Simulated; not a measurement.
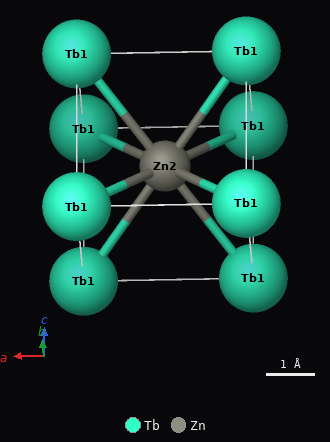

**Figure 1.** The input geometry (ball-and-stick view of the cell of the calculation, seen at an oblique angle; atoms are numbered from 1 in the order of the input). Near neighbours in the crystal (not all of them lie inside the picture): Tb has 8 Zn at 3.10 Å; Zn has 8 Tb at 3.10 Å.

## Run report: TbZn, single-point calculation

TbZn (Pm-3m, 2 atoms in the cell), computed with DFT, PBE, paw_fr, spin-orbit coupling, Ueff = 6 eV on Tb f.

The structure was built on a prototype by a generator; it need not be a known phase. The run did not end well. Figures and captions count atoms from 1; the log counts them from 0 in places.

What the program printed:
```
Warning: output.stress: scf.convergence.dr2_threshold = 1e-7 eV (the SCF's general default) is looser than the 2e-10 eV advised for a printed stress (1e-10 eV for each atom of the cell: 2). What an SCF threshold leaves in a stress goes as its square root, and in the free energy as the threshold itself, and one threshold admits the most on a small cell: of the crystals measured, under no hybrid functional and no lock of the moments, on runs that ended without the residual-converged pass, on stresses that held no estimate of that error, the worst erred by over 100 MPa in a component at 1e-7 eV an atom and by under 5 at 1e-10. Set scf.convergence.dr2_threshold to 2e-10 eV or tighter. The threshold is an SCF's pass mark: one that does not reach it within its budget of iterations ends unconverged, or closes short of it on a stop that the run arms, and scf.convergence.dr2_threshold's page says what that costs each kind of run
Tb: projections on atomic orbitals take those of the free atom [Kr 4d10] 4f9 5s2 5p6 5d0 6s2, of charge +0.00 (hamiltonian.pseudopotentials.projection_atoms); the dataset's partial waves leave at most 4.9e-4 of an orbital's norm unspanned inside its sphere
Zn: projections on atomic orbitals take those of the free atom [Ar] 3d10 4s2, of charge +0.00 (hamiltonian.pseudopotentials.projection_atoms); the dataset's partial waves leave at most 4.3e-10 of an orbital's norm unspanned inside its sphere
band count auto-derived: 44, from the close of a first SCF at 40 (N_el = 31.0; filled up to band 31; 40 by the electrons, moments and atoms)
Engine: dft, aarch64-unknown-linux-gnu
Pseudopotentials: kind: paw_fr
Pseudopotential: Tb, paw_fr, valence charge 19, recommended cutoff 420 eV (normal), Tb.paw#standard-fr
Pseudopotential: Zn, paw_fr, valence charge 12, recommended cutoff 420 eV (normal), Zn.paw#standard-fr
Functional definition: PBE
  parameter kappa = 0.804
  parameter beta = 0.06672455060314922
  exchange = pbe_x(kappa = kappa, mu = beta*pi^2/3)
  correlation = pbe_c(beta = beta)
Crystal: 2 atoms, lattice volume = 45.800 Å³
Basis set: ecut = 420 eV, 895 PW (Γ), exchange–correlation on 48×48×48 points (8 copies of the dense FFT grid, shifted against one another)
Bands: 40, of which v1, the nominal top of the filled ones, is band 31 counted from 1 (30 counted from 0)
Symmetry: 8 space group operations + 8 with time reversal
Magnetic group: BNS 123.345 (UNI 1005), of the structure as read, at distance tolerance 3.6e-5 Å
k-points: 75 of 512 (time reversal used)
Projection manifold: j_resolved (fully-relativistic pseudo-atomic orbitals)
Non-local potential: Tb, projectors of the file, l = 0: 3, l = 1: 4, l = 2: 4, l = 3: 6
Non-local potential: Zn, projectors of the file, l = 0: 2, l = 1: 4, l = 2: 6, l = 3: 2
PAW form: soft (Blöchl's): semilocal exchange-correlation on the pseudo side does not see the compensation charge
PAW one-centre angular grid: Tb, 590 points (default); XC on 64 Gauss nodes
PAW one-centre angular grid: Zn, 590 points (default); XC on 64 Gauss nodes
Initial density: superposition of atomic densities (chi_scale 0.1, normalization cell)
Starting moments: Σ|m| = 6 μB on 1 of 2 sites
Initial wavefunctions: pseudopotential atomic-orbital guess
Functional: x = pbe(κ = 0.804, μ = 0.2195149727645171), c = pbe(β = 0.06672455060314922)
SCF iter   1: F=—  HF=-13272.432344 eV  |F-HF|=—  |Δ(HF+E_count)|=         —  Δρ=5.35e-1  dr2=1.75e1  dr2_m=3.00e1  ethr=3.10e-3  |M|=7.69e0 ∫|m|=7.74e0 μB  |m|>n=0.0e0 m-floor=0.0e0 τ_xc=0.0e0 mc-row=0.0e0  β_m=1.00  ⟨swp⟩=8.0  Hψ=16749  notcnv=0  defer=1
preconditioner: auto → Kerker (q_TF=auto, 2.556 Å⁻¹)  [metal: Δε(μ)=0.011 eV  Ē_g=10.457 eV  σ=0.050 eV  W_gap=0.12  n_scr=18 (ndim 8)  ℏωp=29.5 eV  f_vac=0.000  D(μ)=2.06/eV (n_scr^D=18)]
spin=Noncollinear: Kerker preconditioning applied to the charge; magnetization (m_x, m_y, m_z) channels mix plain (no charge-response kernel on spin).
SCF iter   2: F=—  HF=-13263.930708 eV  |F-HF|=—  |Δ(HF+E_count)|=    8.50e0  Δρ=3.27e-1  dr2=2.22e1  dr2_m=1.12e1  ethr=3.10e-3  |M|=4.87e0 ∫|m|=4.87e0 μB  |m|>n=1.6e-3 m-floor=1.6e-3 τ_xc=8.6e-4 mc-row=1.6e-3  β_m=0.30  ⟨swp⟩=5.0  Hψ=10197  notcnv=0  defer=149
SCF iter   3: F=—  HF=-13268.978747 eV  |F-HF|=—  |Δ(HF+E_count)|=    5.05e0  Δρ=8.64e-2  dr2=2.78e0  dr2_m=3.65e-1  ethr=3.10e-3  |M|=6.90e0 ∫|m|=6.92e0 μB  |m|>n=6.3e-5 m-floor=1.4e-4 τ_xc=1.1e-3 mc-row=1.4e-4  β_m=1.00  ⟨swp⟩=5.3  Hψ=8026  notcnv=0  defer=151
SCF iter   4: F=—  HF=-13269.946992 eV  |F-HF|=—  |Δ(HF+E_count)|=   9.68e-1  Δρ=4.58e-2  dr2=8.01e-1  dr2_m=6.93e-2  ethr=3.10e-3  |M|=6.77e0 ∫|m|=6.77e0 μB  |m|>n=0.0e0 m-floor=0.0e0 τ_xc=1.7e-3 mc-row=0.0e0  β_m=0.30  ⟨swp⟩=3.4  Hψ=4551  notcnv=0  defer=159
SCF iter   5: F=—  HF=-13272.191915 eV  |F-HF|=—  |Δ(HF+E_count)|=    2.24e0  Δρ=1.48e-1  dr2=7.37e0  dr2_m=2.18e0  ethr=2.59e-3  |M|=5.47e0 ∫|m|=5.48e0 μB  |m|>n=0.0e0 m-floor=0.0e0 τ_xc=2.5e-3 mc-row=0.0e0  β_m=0.30  ⟨swp⟩=4.6  Hψ=7130  notcnv=0  defer=211
SCF iter   6: F=—  HF=-13272.594914 eV  |F-HF|=—  |Δ(HF+E_count)|=   4.03e-1  Δρ=2.02e-2  dr2=2.94e-2  dr2_m=4.30e-2  ethr=2.59e-3  |M|=6.36e0 ∫|m|=6.36e0 μB  |m|>n=0.0e0 m-floor=0.0e0 τ_xc=2.1e-3 mc-row=0.0e0  β_m=1.00  ⟨swp⟩=3.3  Hψ=6897  notcnv=0  defer=152
SCF iter   7: F=—  HF=-13273.089416 eV  |F-HF|=—  |Δ(HF+E_count)|=   4.95e-1  Δρ=1.14e-2  dr2=9.64e-3  dr2_m=1.40e-2  ethr=9.49e-5  |M|=6.45e0 ∫|m|=6.45e0 μB  |m|>n=0.0e0 m-floor=0.0e0 τ_xc=2.4e-3 mc-row=0.0e0  β_m=1.00  ⟨swp⟩=3.6  Hψ=7281  notcnv=0  defer=168
SCF iter   8: F=—  HF=-13273.371267 eV  |F-HF|=—  |Δ(HF+E_count)|=   2.82e-1  Δρ=9.36e-3  dr2=3.16e-2  dr2_m=3.59e-3  ethr=3.11e-5  |M|=6.53e0 ∫|m|=6.53e0 μB  |m|>n=0.0e0 m-floor=0.0e0 τ_xc=2.7e-3 mc-row=0.0e0  β_m=1.00  ⟨swp⟩=3.3  Hψ=6241  notcnv=0  defer=168
SCF iter   9: F=—  HF=-13273.552551 eV  |F-HF|=—  |Δ(HF+E_count)|=   1.81e-1  Δρ=6.26e-3  dr2=1.40e-2  dr2_m=3.06e-4  ethr=3.11e-5  |M|=6.57e0 ∫|m|=6.57e0 μB  |m|>n=0.0e0 m-floor=0.0e0 τ_xc=3.0e-3 mc-row=0.0e0  β_m=1.00  ⟨swp⟩=3.1  Hψ=6881  notcnv=0  defer=164
SCF iter  10: F=—  HF=-13273.659643 eV  |F-HF|=—  |Δ(HF+E_count)|=   1.07e-1  Δρ=4.67e-3  dr2=7.84e-3  dr2_m=1.65e-4  ethr=3.11e-5  |M|=6.58e0 ∫|m|=6.58e0 μB  |m|>n=0.0e0 m-floor=0.0e0 τ_xc=3.4e-3 mc-row=0.0e0  β_m=0.30  ⟨swp⟩=2.8  Hψ=5840  notcnv=0  defer=165
Mixer restart at iter 10: flushing history
spin-set hold released at iteration 10 (site moments contracting): the magnetisation degrees of freedom join the quasi-Newton model from the next iteration; the mixer history was flushed
SCF iter  11: F=—  HF=-13273.715467 eV  |F-HF|=—  |Δ(HF+E_count)|=   5.58e-2  Δρ=3.12e-3  dr2=3.62e-3  dr2_m=1.50e-4  ethr=2.53e-5  |M|=6.58e0 ∫|m|=6.59e0 μB  |m|>n=0.0e0 m-floor=0.0e0 τ_xc=3.6e-3 mc-row=0.0e0  β_m=0.65  ⟨swp⟩=2.1  Hψ=6337  notcnv=0  defer=157
SCF iter  12: F=—  HF=-13273.786209 eV  |F-HF|=—  |Δ(HF+E_count)|=   7.07e-2  Δρ=1.58e-3  dr2=6.38e-4  dr2_m=2.81e-4  ethr=1.17e-5  |M|=6.59e0 ∫|m|=6.59e0 μB  |m|>n=0.0e0 m-floor=0.0e0 τ_xc=4.4e-3 mc-row=0.0e0  β_m=0.82  ⟨swp⟩=4.4  Hψ=6399  notcnv=0  defer=162
SCF iter  13: F=—  HF=-13273.799312 eV  |F-HF|=—  |Δ(HF+E_count)|=   1.31e-2  Δρ=1.64e-3  dr2=5.49e-4  dr2_m=1.90e-4  ethr=2.06e-6  |M|=6.59e0 ∫|m|=6.59e0 μB  |m|>n=0.0e0 m-floor=0.0e0 τ_xc=4.7e-3 mc-row=0.0e0  β_m=0.91  ⟨swp⟩=3.3  Hψ=7599  notcnv=0  defer=161
SCF iter  14: F=—  HF=-13273.818470 eV  |F-HF|=—  |Δ(HF+E_count)|=   1.92e-2  Δρ=1.66e-3  dr2=3.17e-4  dr2_m=2.90e-4  ethr=1.77e-6  |M|=6.59e0 ∫|m|=6.59e0 μB  |m|>n=0.0e0 m-floor=0.0e0 τ_xc=4.9e-3 mc-row=0.0e0  β_m=0.45  ⟨swp⟩=3.4  Hψ=7206  notcnv=0  defer=161
SCF iter  15: F=-13273.871822 eV  HF=-13273.857635 eV  |F-HF|=1.42e-2  |Δ(HF+E_count)|=   3.92e-2  Δρ=2.33e-3  dr2=7.38e-4  dr2_m=5.84e-4  ethr=1.02e-6  |M|=6.59e0 ∫|m|=6.59e0 μB  |m|>n=0.0e0 m-floor=0.0e0 τ_xc=5.4e-3 mc-row=0.0e0  β_m=0.47  ⟨swp⟩=4.0  Hψ=8561  notcnv=0  defer=161
SCF iter  16: F=-13273.933933 eV  HF=-13273.920283 eV  |F-HF|=1.36e-2  |Δ(HF+E_count)|=   6.26e-2  Δρ=3.68e-3  dr2=1.74e-3  dr2_m=1.51e-3  ethr=1.02e-6  |M|=6.58e0 ∫|m|=6.59e0 μB  |m|>n=0.0e0 m-floor=0.0e0 τ_xc=5.9e-3 mc-row=0.0e0  β_m=0.99  ⟨swp⟩=4.3  Hψ=9173  notcnv=0  defer=157
SCF iter  17: F=-13273.886413 eV  HF=-13273.874211 eV  |F-HF|=1.22e-2  |Δ(HF+E_count)|=   4.61e-2  Δρ=2.64e-3  dr2=7.43e-4  dr2_m=5.68e-4  ethr=1.02e-6  |M|=6.59e0 ∫|m|=6.59e0 μB  |m|>n=0.0e0 m-floor=0.0e0 τ_xc=5.3e-3 mc-row=0.0e0  β_m=0.37  ⟨swp⟩=3.7  Hψ=7326  notcnv=0  defer=142  recentre
SCF iter  18: F=-13273.998440 eV  HF=-13273.989826 eV  |F-HF|=8.61e-3  |Δ(HF+E_count)|=   1.16e-1  Δρ=1.42e-3  dr2=1.18e-4  dr2_m=2.51e-4  ethr=1.02e-6  |M|=6.59e0 ∫|m|=6.59e0 μB  |m|>n=0.0e0 m-floor=0.0e0 τ_xc=6.3e-3 mc-row=0.0e0  β_m=0.99  ⟨swp⟩=5.2  Hψ=10914  notcnv=0  defer=147
SCF iter  19: F=-13274.042923 eV  HF=-13274.042475 eV  |F-HF|=4.48e-4  |Δ(HF+E_count)|=   5.26e-2  Δρ=1.07e-3  dr2=2.89e-4  dr2_m=7.19e-5  ethr=3.81e-7  |M|=6.59e0 ∫|m|=6.59e0 μB  |m|>n=0.0e0 m-floor=0.0e0 τ_xc=6.7e-3 mc-row=0.0e0  β_m=1.00  ⟨swp⟩=4.4  Hψ=10932  notcnv=0  defer=163
SCF iter  20: F=-13274.045594 eV  HF=-13274.045820 eV  |F-HF|=2.26e-4  |Δ(HF+E_count)|=   3.34e-3  Δρ=6.32e-4  dr2=8.21e-5  dr2_m=4.25e-5  ethr=3.81e-7  |M|=6.59e0 ∫|m|=6.59e0 μB  |m|>n=0.0e0 m-floor=0.0e0 τ_xc=6.8e-3 mc-row=0.0e0  β_m=0.95  ⟨swp⟩=4.4  Hψ=9039  notcnv=0  defer=163
```

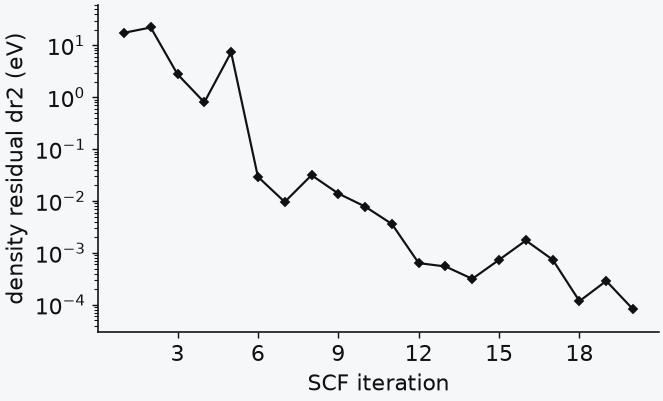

**Figure 2.** Convergence of the self-consistent field: density residual dr2 against the SCF iteration. The run ended after 20 iterations.

```
Error: SIGTERM received: cancelled by the caller after 20 completed SCF iterations
```

The run was set up as follows.

The input:
```yaml
crystal:
  lattice:
    - [3.5778492226, 0.0, 0.0]
    - [0.0, 3.5778492226, 0.0]
    - [0.0, 0.0, 3.5778492226]
  atoms:
    - { symbol: Tb, position: [0.0, 0.0, 0.0], spin: 6.0, spin_axis: [0, 0, 1] }
    - { symbol: Zn, position: [0.5, 0.5, 0.5] }
basis:
  ecutwfc: 420
  ecutrho_ratio: 4
kpoints:
  mp_grid: { grid: [8, 8, 8] }
hamiltonian:
  xc: pbe
  hubbard: { sites: [{ species: Tb, l: f, u_eff: 6.0 }] }
  pseudopotentials: { kind: paw_fr }
scf:
  occupations: { method: gaussian, width: 0.05 }
output:
  forces: true
  stress: true
  write_density: true
  write_potential: true
  elf: true
  volumetric_format: npy
magnetization:
  noncollinear: true
  spin_orbit: true
```

Launch command:
```bash
dft run input.yaml --threads 2 --pin off --max-ram 2662MiB --backend cpu --events-out ev --progress --plain --runs-dir out
```

What the run reported:

- outcome: stopped at the time limit
- space group (tolerance 0.01 Å): Pm-3m (221)
- hardware: 2 threads of Arm Neoverse V1, 24 GiB of memory available, shared host
- wall time: 61 s (CPU time 2 min)
- peak memory: 0.79 GiB

Settings chosen away from the usual ones: hamiltonian.pseudopotentials = {"kind": "paw_fr"}, magnetization = {"noncollinear": true, "spin_orbit": true}. The run was cut off by its time limit, so the output is incomplete. The program warns: the SCF threshold is looser than advised for the printed stress; cancelled by the caller after 20 completed SCF iterations.
